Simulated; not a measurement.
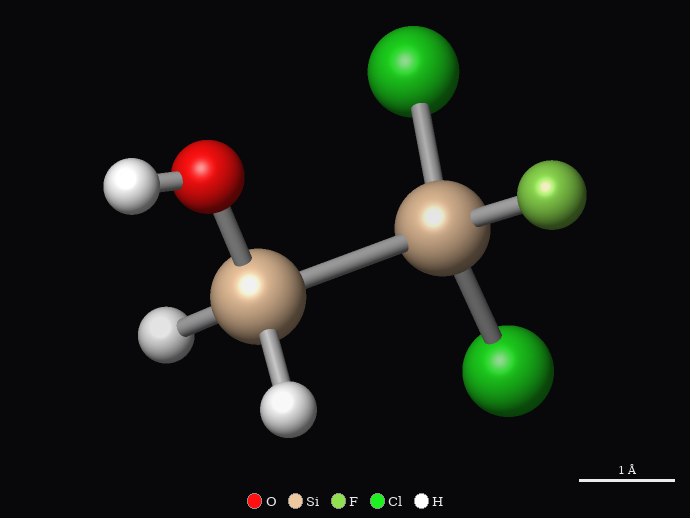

Rendered structure (ball-and-stick style). Every bond is drawn as one stick, whatever its order.

The geometry was computed by an optimisation with PBE0-D4/def2-TZVP.

Question: Which formula does it have?

Answer: Cl₂FH₃OSi₂, 9 atoms: 2 chlorine, 1 fluorine, 3 hydrogen, 1 oxygen and 2 silicon.

Question: Describe its rings.

Answer: It has no ring.

The parts below concern this one geometry. Atoms keep their numbers from picture to picture.

**Shape**

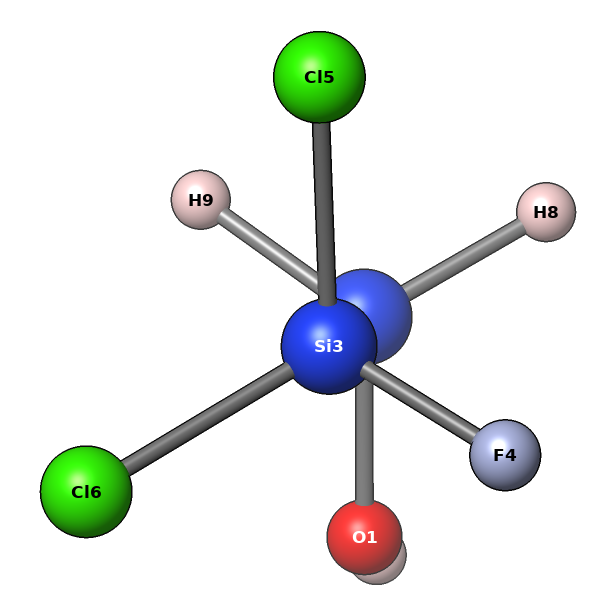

Si2 lies behind Si3. The molecule seen nearly along the Si3–Si2 bond, Si3 in front. Distant atoms are faded towards the background colour.

Question: What is the torsion angle Cl5–Si3–Si2–O1? The sign is positive where the front bond must turn clockwise to cover the back bond.

Answer: −178°, antiperiplanar (anti). The bonds about Si3–Si2 are staggered.

**Vibrations**

Harmonic vibrations computed with RKS PBE0-D4/def2-TZVP at a stationary point of the same level.

Question: List the wavenumbers.

Answer: 21 modes: 42, 75, 112, 143, 168, 195, 243, 270, 400, 505, 574, 607, 720, 767, 857, 906, 943, 962, 2206, 2212, 3920 cm⁻¹.

**Electronic properties**

Level of theory: RKS PBE0-D4/def2-QZVPP.

Question: Give the dispersion correction at this level.

Answer: −25.3 kJ/mol.

Question: What is the HOMO energy (Kohn–Sham orbital)?

Answer: −8.59 eV.

Question: What is the HOMO–LUMO gap?

Answer: 7.53 eV.

**Charges**

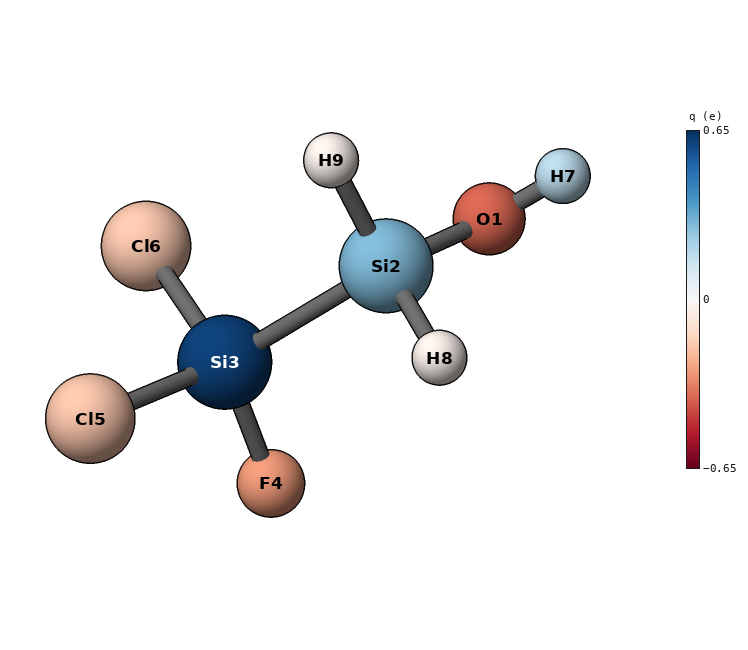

Atoms are coloured by their Mulliken charges. Method: RKS ωB97M-V/def2-TZVPP.

Give the Mulliken charges atom by atom.

```csv
atom,value (e)
O1,−0.37
Si2,0.29
Si3,0.60
F4,−0.28
Cl5,−0.18
Cl6,−0.17
H7,0.18
H8,−0.03
H9,−0.03
```

Mulliken values depend strongly on the basis set and can even reverse the polarity of a bond.

Wall-clock times with 9 atoms in the input: PBE0-D4/def2-QZVPP single point, 14 s; wB97M-V/def2-TZVPP single point, 16 s; PBE0-D4/def2-TZVP relaxation, 44 s; PBE0-D4/def2-TZVP vibrational analysis, 3.4 min. They ran on 4 threads of AMD EPYC 7R13. Launch command: `dft run in.yaml --threads 4 --pin off --events-out ev --progress --plain --max-ram 10444MiB`. The times give a sense of scale, and aren't a controlled comparison. The hosts were shared with other jobs. The program was a development build.
